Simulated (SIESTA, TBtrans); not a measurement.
# Green-function transport: 1,7-heptanedithiolate between adatoms on two Al(111) faces, 3 x 3 cell, part 2 of 2

Aim: how much does the transmission of 1,7-heptanedithiolate between adatoms on two Al(111) faces, 3 x 3 cell hang on the level of theory, and what does each level cost? The current runs along the third cell vector; the first and last atoms are layers of the leads.

SIESTA 5.4.2 and TBtrans 5.4.2; PBE, numerical atomic orbitals (DZP), PseudoDojo norm-conserving files converted to PSML; other levels are named step by step (the session's first sound run).

So far. Step 2 (One principal layer of the lead): SIESTA lists orbital radii in bohr. The longest on the lead's atoms, 7.97 bohr, is 4.22 Å, so two such orbitals overlap up to 8.43 Å; the nearest atoms of layers two apart are 9.47 Å apart. The projectors of the pseudopotentials let the Hamiltonian reach a little farther than the overlap. Step 3 (The junction at zero bias, case PBE, DZP): This run is periodic; the leads' self-energies come in only at the next step.

## (4) Transmission at zero bias, case PBE, DZP

This step: PBE, numerical atomic orbitals (DZP), PseudoDojo norm-conserving files converted to PSML; Hamiltonian of the periodic cell between leads' self-energies (TBtrans 5.4.2).

With the Hamiltonian fixed, the transmission follows on an energy grid along the real axis; no further self-consistency is needed.

Input file TBT.fdf:

```
TS.Voltage 0 eV
TBT.HS DEV.TSHS
%block TBT.k
  4 0 0 0.0
  0 4 0 0.0
  0 0 1 0.0
%endblock TBT.k
%block TBT.Contour.line
  from -1.02 eV to 1.02 eV
  delta 0.04 eV
  method mid-rule
%endblock TBT.Contour.line
TBT.T.Bulk true
TBT.DOS.Gf true
TBT.T.Eig 3
TBT.Elecs.Eta 0.0001 eV
%include DEV.fdf
```

Started as:

```sh
$ OMP_NUM_THREADS=1 mpirun -n 4 tbtrans TBT.fdf > dzp.tbt0.out
```

The program printed:

```text
[set-up: chosen lines alone; mixer, timer, moment and ruler lines and repeats of a warning are left out throughout]
                           *  WELCOME TO TBtrans  *
reinit: Reading from file TBT.fdf
reinit: System Label: DEV
tbt: Number of transport k-points = 10
tbt: Electronic temperature (reference)             =  300.0000 K
tbt: No applied bias
tbt:           >> Electrodes <<
tbt: >> Left
tbt:   Chemical shift                               =    0.000000 eV
tbt:   Electronic temperature                       =  300.000000 K
tbt:   Electrode self-energy imaginary Eta          =  0.1000E-03 eV
tbt: >> Right
tbt:   Chemical shift                               =    0.000000 eV
tbt:   Electronic temperature                       =  300.000000 K
tbt:   Electrode self-energy imaginary Eta          =  0.1000E-03 eV
ts:              >> TBtrans contour <<
 Left principal cell is extending out with 3456 elements:
    Atom 19 connects with atom 2
    Orbital 245 connects with orbital 24
    Hamiltonian value: |H(245,17574)|@R=2 =  0.108E-06 eV
    Overlap          :  S(245,17574)|@R=2 =   0.00
 Right principal cell is extending out with 3456 elements:
    Atom 2 connects with atom 19
    Orbital 24 connects with orbital 245
    Hamiltonian value: |H(24,26570)|@R=-2 =  0.108E-06 eV
    Overlap          :  S(24,26570)|@R=-2 =   0.00
Region (43): [A]-device
  [ 28 -- 70 ]
  [ 1 -- 27 ]
  [ 28 -- 35 ]
  [ 71 -- 97 ]
  [ 51 -- 70 ]
Region (3): [TRI] device region
tbt: [memory] sum of electrode and sparse: 74.091 MB
tbt: Estimated file size of DEV.TBT.nc: 2.260 MB
[...]
Currents (ensure entire Fermi function window):
Left -> Right, V [V] / I [A]:  0.00000     V /  0.00000     A
Left -> Right, V [V] / P [W]:  0.00000     V /  0.00000     W
```

The job ended after 8.5 min (4 MPI ranks of Arm Neoverse V2, shared host; peak memory 0.61 GiB).

Numbers from this step:

| Property | Result |
| --- | --- |
| transmission at the Fermi level | 4.31e-4 |
| open channels of the lead | 12.06 |
| conductance | 5.47e-4 G₀ |

One spin. Transmission against energy, zero at the Fermi level:

| energy (eV) | transmission |
| --- | --- |
| -1.000 | 0.00138 |
| -0.880 | 0.00128 |
| -0.760 | 0.00121 |
| -0.640 | 0.00100 |
| -0.520 | 7.9e-4 |
| -0.440 | 9.9e-4 |
| -0.400 | 7.4e-4 |
| -0.280 | 5.1e-4 |
| -0.160 | 5.2e-4 |
| -0.040 | 8.2e-4 |
| 0.000 | 4.3e-4 |
| 0.040 | 4.6e-4 |
| 0.160 | 4.3e-4 |
| 0.280 | 4.7e-4 |
| 0.360 | 5.4e-4 |
| 0.400 | 4.8e-4 |
| 0.520 | 3.4e-4 |
| 0.640 | 3.9e-4 |
| 0.760 | 4.1e-4 |
| 0.880 | 3.7e-4 |
| 1.000 | 3.6e-4 |

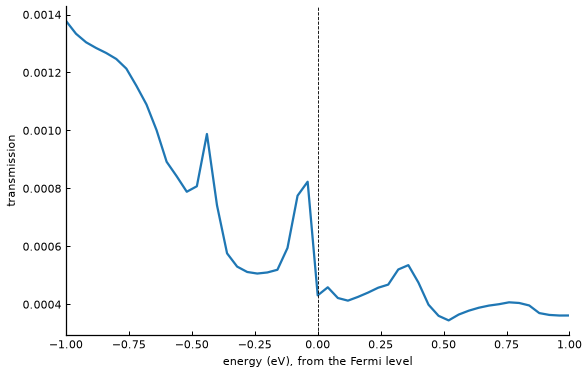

Transmission against energy.

At the mean Fermi level; k in fractions of b1, b2. Transmission by k:

```
   k1         k2  weight        t
-0.25   5.68e-18   0.125  2.81e-4
    0          0  0.0625  8.88e-4
  0.5  -1.14e-17  0.0625  1.88e-4
-0.25       0.25   0.125  5.88e-4
    0       0.25   0.125  2.84e-4
 0.25       0.25   0.125  2.73e-4
  0.5       0.25   0.125  6.74e-4
-0.25        0.5   0.125  6.75e-4
    0        0.5  0.0625  2.05e-4
  0.5        0.5  0.0625  6.50e-5
```

One spin. Open channels of the lead against energy, zero at the Fermi level:

```csv
energy (eV),open channels of the lead
-1.000,11.3
-0.920,12.1
-0.800,12.1
-0.720,11.3
-0.600,12.1
-0.520,10.9
-0.400,10.9
-0.320,10.9
-0.200,12.4
-0.120,11.7
0.000,12.1
0.120,11.3
0.200,11.7
0.320,12.1
0.400,12.1
0.480,12.4
0.600,12.4
0.720,12.4
0.800,13.9
0.880,14.7
1.000,15.1
```

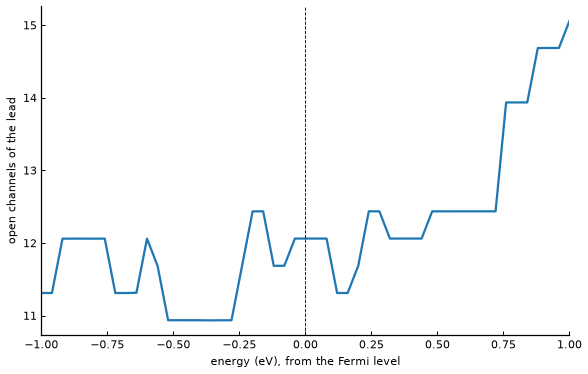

Open channels of the lead, plotted against energy.

Eigenchannel transmission against energy, zero at the Fermi level:

```csv
energy (eV),channel 1,channel 2
-1.000,0.00138,3.7e-7
-0.800,0.00125,4.2e-7
-0.600,8.9e-4,3.6e-7
-0.400,7.4e-4,2.9e-7
-0.200,5.1e-4,3.4e-7
0.000,4.3e-4,3.2e-7
0.200,4.4e-4,4.4e-7
0.400,4.7e-4,4.2e-7
0.600,3.8e-4,5.2e-7
0.800,4.0e-4,5.7e-7
1.000,3.6e-4,5.9e-7
```

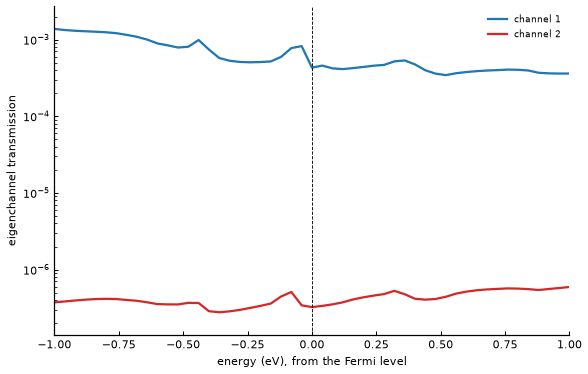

Eigenchannel transmission against energy.

The conductance is 5.5e-4 G0. That is a thermal mean; T at the Fermi level itself gives 4.3e-4 G0, and T(E) is not smooth near it. At the Fermi level one eigenchannel carries it, with T = 4.3e-4 (means over the transverse mesh). By hand: With G0 = 2e²/h = 77.48 µS, G = 5.5e-4 × 77.48 µS = 0.0424 µS, a resistance of 23.6 MΩ a cell.

## (5) The junction at zero bias, case basis SZP

This step: PBE, numerical atomic orbitals (SZP), PseudoDojo norm-conserving files converted to PSML; periodic run of the junction (SIESTA 5.4.2).

Changed here: basis SZP. A smaller basis is cheaper as a rule and a larger one more complete; the conductance shows what that is worth. The electrode was run again at this level first.

Input file DEV.fdf:

```
SystemLabel DEV
NumberOfAtoms 97
NumberOfSpecies 4
%block ChemicalSpeciesLabel
  1 13 Al
  2 16 S
  3 1 H
  4 6 C
%endblock ChemicalSpeciesLabel
LatticeConstant 1.0 Ang
%block LatticeVectors
  8.570134 0.000000 0.000000
  4.285067 7.421954 0.000000
  0.000000 0.000000 33.550267
%endblock LatticeVectors
AtomicCoordinatesFormat Ang
%block AtomicCoordinatesAndAtomicSpecies
  0.000000 0.000000 1.166248 1
  1.428356 2.473985 1.166248 1
  2.856711 4.947969 1.166248 1
  2.856711 0.000000 1.166248 1
  4.285067 2.473985 1.166248 1
  5.713423 4.947969 1.166248 1
  5.713423 0.000000 1.166248 1
  7.141778 2.473985 1.166248 1
  8.570134 4.947969 1.166248 1
  1.428356 0.824662 3.498743 1
  2.856711 3.298646 3.498743 1
  4.285067 5.772631 3.498743 1
  4.285067 0.824662 3.498743 1
  5.713423 3.298646 3.498743 1
  7.141778 5.772631 3.498743 1
  7.141778 0.824662 3.498743 1
  8.570134 3.298646 3.498743 1
  9.998490 5.772631 3.498743 1
  2.856711 1.649323 5.831238 1
  4.285067 4.123308 5.831238 1
  5.713423 6.597292 5.831238 1
  5.713423 1.649323 5.831238 1
  7.141778 4.123308 5.831238 1
  8.570134 6.597292 5.831238 1
  8.570134 1.649323 5.831238 1
  9.998490 4.123308 5.831238 1
  11.426846 6.597292 5.831238 1
  4.285067 2.473985 7.930483 1
  3.509970 0.990948 9.358665 2
  5.434332 0.174475 10.534974 3
[... 61 atom lines left out ...]
  5.713423 1.649323 32.384019 1
  7.141778 4.123308 32.384019 1
  8.570134 6.597292 32.384019 1
  8.570134 1.649323 32.384019 1
  9.998490 4.123308 32.384019 1
  11.426846 6.597292 32.384019 1
%endblock AtomicCoordinatesAndAtomicSpecies
XC.Functional GGA
XC.Authors PBE
PAO.BasisSize SZP
PAO.EnergyShift 0.01 Ry
PAO.SplitNorm 0.15
Mesh.Cutoff 250 Ry
ElectronicTemperature 300 K
Spin non-polarized
MaxSCFIterations 200
SCF.MustConverge true
SCF.DM.Tolerance 0.0001
SCF.H.Tolerance 0.001 eV
SCF.Mixer.Method Pulay
SCF.Mixer.Weight 0.05
SCF.Mixer.History 10
WriteMullikenPop 1
%block kgrid.MonkhorstPack
  4 0 0 0.0
  0 4 0 0.0
  0 0 2 0.0
%endblock kgrid.MonkhorstPack
%block TS.Elecs
  Left
  Right
%endblock TS.Elecs
%block TS.Elec.Left
  HS ELEC.TSHS
  chemical-potential Left
  semi-inf-direction -A3
  electrode-position 1
  bulk false
  Eta 0.0001 eV
  Out-of-core true
  tbt.Out-of-core false
%endblock TS.Elec.Left
%block TS.Elec.Right
  HS ELEC.TSHS
  chemical-potential Right
  semi-inf-direction +A3
  electrode-position end -1
  bulk false
  Eta 0.0001 eV
  Out-of-core true
  tbt.Out-of-core false
%endblock TS.Elec.Right
%block TS.ChemPots
  Left
  Right
%endblock TS.ChemPots
%block TS.ChemPot.Left
  mu V/2
  contour.eq
    begin
      C-Left
      T-Left
    end
%endblock TS.ChemPot.Left
%block TS.Contour.C-Left
  part circle
  from -40.0 eV + V/2 to -10 kT + V/2
  points 25
  method g-legendre
%endblock TS.Contour.C-Left
%block TS.Contour.T-Left
  part tail
  from prev to inf
  points 10
  method g-fermi
%endblock TS.Contour.T-Left
%block TS.ChemPot.Right
  mu -V/2
  contour.eq
    begin
      C-Right
      T-Right
    end
%endblock TS.ChemPot.Right
%block TS.Contour.C-Right
  part circle
  from -40.0 eV - V/2 to -10 kT - V/2
  points 25
  method g-legendre
%endblock TS.Contour.C-Right
%block TS.Contour.T-Right
  part tail
  from prev to inf
  points 10
  method g-fermi
%endblock TS.Contour.T-Right
TS.Elecs.Neglect.Principal true
TS.Contours.Eq.Pole 2.5 eV
%block TS.Contours.nEq
  neq
%endblock TS.Contours.nEq
%block TS.Contour.nEq.neq
  part line
  from -|V|/2 - 5 kT to |V|/2 + 5 kT
  delta 0.02 eV
  method mid-rule
%endblock TS.Contour.nEq.neq
SaveElectrostaticPotential true
DM.UseSaveDM true
SolutionMethod diagon
TS.HS.Save true
```

Started as:

```sh
$ OMP_NUM_THREADS=1 mpirun -n 4 siesta DEV.fdf > szp.scf0.out
```

The program printed:

```text
[...]
initatomlists: Number of atoms, orbitals, and projectors:     97   803  1494
siesta: k-grid: Number of k-points = 23
Attempting to read DM from file... Failed...
InitMesh: MESH = 72 x 72 x 320 = 1658880
[...]
iscf     Eharris(eV)        E_KS(eV)     FreeEng(eV)     dDmax    Ef(eV) dHmax(eV)
[...]
scf:   16    -6591.556891    -6591.556892    -6591.615005  0.000279 -4.386062  0.001958
   scf:   17    -6591.556891    -6591.556892    -6591.615006  0.000023 -4.385985  0.001903
   scf:   18    -6591.556893    -6591.556892    -6591.615006  0.000008 -4.385963  0.002002
   scf:   19    -6591.556892    -6591.556892    -6591.615007  0.000047 -4.385739  0.000706
[...]
SCF Convergence by DM+H criterion
max |DM_out - DM_in|         :     0.0000474755
max |H_out - H_in|      (eV) :     0.0007064545
SCF cycle converged after 19 iterations
siesta:         Total =   -6591.556892
siesta:         Fermi =      -4.385739
dhscf: Vacuum level (max, mean) =   -0.216611   -0.636089 eV
Job completed
```

Elapsed: 5.8 min, on 4 MPI ranks; peak memory 2 GiB.

Numbers from this step:

```
free energy  : -6591.6150 eV
Fermi energy : -4.386 eV
orbitals     : 803
```

The largest force on an atom between the electrode layers is 2.2 eV/Å, so this geometry lies well off its minimum at this level.

## (6) Transmission at zero bias, case basis SZP

This step: PBE, numerical atomic orbitals (SZP), PseudoDojo norm-conserving files converted to PSML; Hamiltonian of the periodic cell between leads' self-energies (TBtrans 5.4.2).

TBT.fdf is that of step 4.

Started as:

```sh
$ OMP_NUM_THREADS=1 mpirun -n 4 tbtrans TBT.fdf > szp.tbt0.out
```

The program printed:

```text
[set-up: chosen lines alone; mixer, timer, moment and ruler lines and repeats of a warning are left out throughout]
                           *  WELCOME TO TBtrans  *
reinit: Reading from file TBT.fdf
reinit: System Label: DEV
tbt: Number of transport k-points = 10
tbt: Electronic temperature (reference)             =  300.0000 K
tbt: No applied bias
tbt:           >> Electrodes <<
tbt: >> Left
tbt:   Chemical shift                               =    0.000000 eV
tbt:   Electronic temperature                       =  300.000000 K
[...]
Overlap          :  S(169,12166)|@R=2 =   0.00
 Right principal cell is extending out with 3456 elements:
    Atom 2 connects with atom 19
    Orbital 16 connects with orbital 169
    Hamiltonian value: |H(16,18394)|@R=-2 =  0.108E-06 eV
    Overlap          :  S(16,18394)|@R=-2 =   0.00
Region (43): [A]-device
  [ 28 -- 70 ]
  [ 1 -- 27 ]
  [ 28 -- 35 ]
  [ 71 -- 97 ]
  [ 51 -- 70 ]
Region (3): [TRI] device region
tbt: [memory] sum of electrode and sparse: 41.906 MB
tbt: Estimated file size of DEV.TBT.nc: 1.585 MB
[...]
Currents (ensure entire Fermi function window):
Left -> Right, V [V] / I [A]:  0.00000     V /  0.00000     A
Left -> Right, V [V] / P [W]:  0.00000     V /  0.00000     W
```

Elapsed: 2.9 min, on 4 MPI ranks; peak memory 0.4 GiB.

Numbers from this step:

| Property | Result |
| --- | --- |
| transmission at the Fermi level | 2.93e-4 |
| conductance | 3.50e-4 G₀ |

One spin. The transmission by energy, zero at the Fermi level:

| energy (eV) | transmission |
| --- | --- |
| -1.000 | 7.7e-4 |
| -0.840 | 7.5e-4 |
| -0.680 | 6.7e-4 |
| -0.520 | 4.9e-4 |
| -0.440 | 5.8e-4 |
| -0.400 | 5.2e-4 |
| -0.240 | 3.3e-4 |
| -0.080 | 5.5e-4 |
| 0.000 | 2.9e-4 |
| 0.080 | 2.9e-4 |
| 0.240 | 3.4e-4 |
| 0.320 | 4.0e-4 |
| 0.400 | 3.4e-4 |
| 0.520 | 2.7e-4 |
| 0.680 | 3.2e-4 |
| 0.760 | 3.3e-4 |
| 0.840 | 3.2e-4 |
| 1.000 | 3.0e-4 |

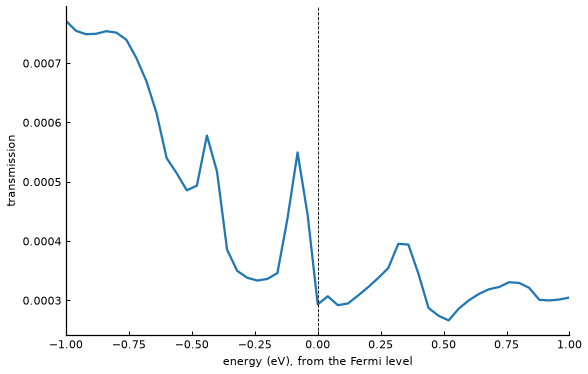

Transmission, plotted against energy.

The conductance is 3.5e-4 G0, 0.64 times that of the case PBE, DZP. That is a thermal mean; T at the Fermi level itself gives 2.9e-4 G0, and T(E) is not smooth near it. At the Fermi level one eigenchannel carries it, with T = 2.9e-4 (means over the transverse mesh).

## (7) The ladder of levels

This step: transmission of one junction over levels of basis, functional and code, with cost (SIESTA post-processed).

The levels are set side by side. They share one geometry, unless a row names other leads, so they differ by the settings that each row names.

Times from shared hosts. Ladder, by row:

```
    level  program  T at E_F, sum over listed spins  conductance (G0)  r.m.s. of T(E) from the first row  core-minutes, all zero-bias steps
 PBE, DZP  TBtrans                          4.31e-4           5.47e-4                                  0                               93.2
basis SZP  TBtrans                          2.93e-4           3.50e-4                            2.76e-4                               36.5
```

1e-10 stands for smaller values and for energies where a level's lead has no channel. Table of transmission by energy, zero at the Fermi level:

```csv
energy (eV),"PBE, DZP",basis SZP
-1.000,0.00138,7.7e-4
-0.840,0.00127,7.5e-4
-0.680,0.00109,6.7e-4
-0.520,7.9e-4,4.9e-4
-0.440,9.9e-4,5.8e-4
-0.400,7.4e-4,5.2e-4
-0.240,5.1e-4,3.3e-4
-0.080,7.7e-4,5.5e-4
-0.040,8.2e-4,4.4e-4
0.000,4.3e-4,2.9e-4
0.080,4.2e-4,2.9e-4
0.240,4.6e-4,3.4e-4
0.360,5.4e-4,3.9e-4
0.400,4.8e-4,3.4e-4
0.520,3.4e-4,2.7e-4
0.680,4.0e-4,3.2e-4
0.760,4.1e-4,3.3e-4
0.840,4.0e-4,3.2e-4
1.000,3.6e-4,3.0e-4
```

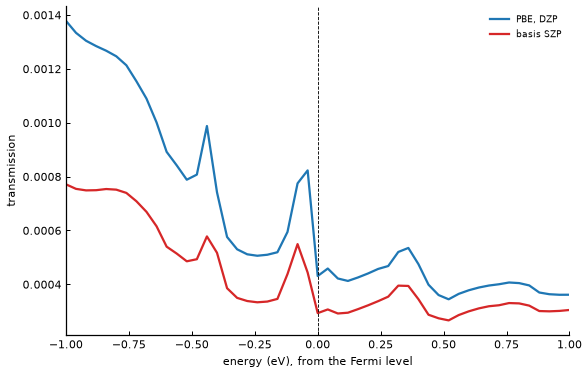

Transmission, plotted against energy.

## (8) Outcome

```
conductance, PBE, DZP  : 5.5e-4 G₀
conductance, basis SZP : 3.5e-4 G₀
```

The conductance is 5.5e-4 G0 by PBE, DZP and spans 3.5e-4 (basis SZP) to 5.5e-4 G0 (PBE, DZP) over the 2 levels of the ladder counted here; side tests aren't counted. So the choice matters moderately. Among rungs that give a conductance the cost spans 36 to 93 core-minutes on shared hosts, where costs within about 30 % count as alike and the number of cycles enters too; no other level comes within 10 % of the conductance by PBE, DZP. The geometry stands as built, unrelaxed; at zero bias the first case bears forces up to 1.2 eV/Å on atoms away from the electrode layers. Semilocal functionals misplace molecular levels, as a rule towards the Fermi level. The lower face lies in the electrode layer itself, so the junction's own Hamiltonian is kept there and the leads enter by their self-energies alone. In the case PBE, DZP T(E) doesn't run one way near the Fermi level; it lies from 4.2e-4 to 8.2e-4 within 0.08 eV. The transverse mesh and the energy step were not refined, so the conductance is not shown to be converged. Of the session's 7 records, 1 is not shown: repeated electrode runs and relaxations, cycles of the same form as earlier ones, some side tests of settings, or summaries that rest on unsound runs.

[Logs are printed without paths, hosts, clocks, repeated set-up lines and the standing remarks that a program may print on its own settings, such as how far it seeks lower states.]

[Hosts, paths, dates, database ids (printed as entryN), source tags and the programs' standing remarks are cut or masked in the printed files.]

[The hand estimate by Mott's formula is printed only where it lies within 25 % of the full integral.]
